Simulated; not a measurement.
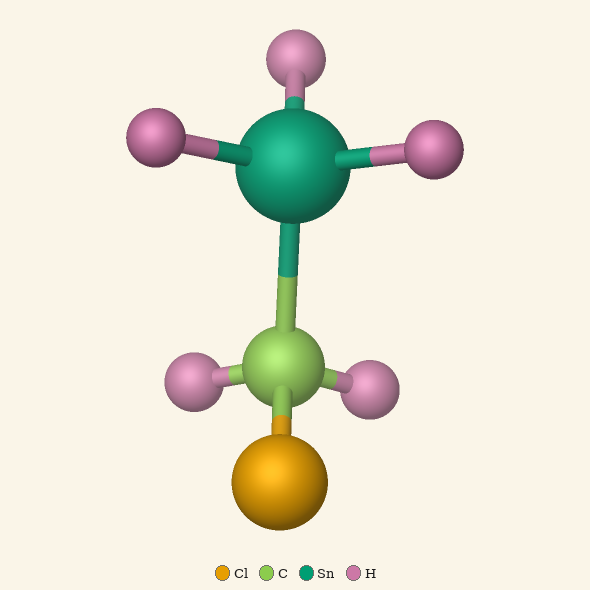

Starting geometry of the run.

The calculation was set up as follows.

```yaml
crystal:
  periodic: [false, false, false]
  atoms:
    - {symbol: Cl, position_ang: [-2.283564, 0.187866, -0.466503]}
    - {symbol: C, position_ang: [-0.560930, 0.287240, -0.910511]}
    - {symbol: Sn, position_ang: [0.687041, -0.261906, 0.761952]}
    - {symbol: H, position_ang: [-0.360246, 1.309189, -1.227461]}
    - {symbol: H, position_ang: [-0.398458, -0.381489, -1.754026]}
    - {symbol: H, position_ang: [0.369080, 0.812110, 2.044736]}
    - {symbol: H, position_ang: [2.325894, -0.147825, 0.287639]}
    - {symbol: H, position_ang: [0.313283, -1.862284, 1.208376]}
basis:
  gaussian: {orbitals: def2-SVP}
hamiltonian: {xc: {name: BLYP}}
md: {timestep: 0.5 fs, n_steps: 20, ensemble: nve, temperature: 700, initial_velocities: maxwell_boltzmann, seed: 853}
```

It was started with:

```sh
dft run in.yaml --threads 2 --pin off --events-out ev --progress --plain --max-ram 4352MiB
```

What the program printed (its end):

```
mean field -19463.76789884 eV, -715.2802772667 hartree, gradient 1.4e-5 eV, S^2 0.000000; 1 other end points of the search recorded, 0 dependent functions left out
the calculation of the forces begins
reference -19463.76825619 eV, -715.2802903990 hartree; 25, 25 occupied and 58, 58 virtual orbitals, 934 factors
md step    20: t =    10.00 fs  T =   304.7 K  F+E_penalty+E_count = -19463.76789884 eV  E_kin = 0.236328 eV  conserved = -19463.53157125 eV  (27 SCF iters)
Total energy: -19463.76825619 eV, -715.2802903990 hartree
Atom 0 at    -2.274739     0.193533    -0.445556 Å, force    -0.659168    -0.038518    -0.062992 eV/Å
Atom 1 at    -0.583606     0.268359    -1.039769 Å, force     0.704018     1.019024     1.822904 eV/Å
Atom 2 at     0.682577    -0.265681     0.767062 Å, force     1.146963     0.016692    -0.062327 eV/Å
Atom 3 at    -0.284273     1.330865    -1.122658 Å, force    -0.249483     0.031459    -0.369789 eV/Å
Atom 4 at    -0.491252    -0.227488    -1.986869 Å, force     0.260894    -0.736881    -0.781085 eV/Å
Atom 5 at     0.524049     0.942590     2.043468 Å, force    -0.574157    -0.345481    -0.186529 eV/Å
Atom 6 at     2.440952     0.116126     0.599340 Å, force    -0.492061    -0.353433    -0.350672 eV/Å
Atom 7 at     0.545652    -1.962161     1.227716 Å, force    -0.137006     0.407139    -0.009511 eV/Å
Dipole moment:     0.099960     0.013193    -0.184384 e Å
```

The calculation finished and met its thresholds.

The calculation behind this (8 atoms in its input) took 24 s on 2 threads of Arm Neoverse V2. The host was shared, so the time is rough. The program was a development build.
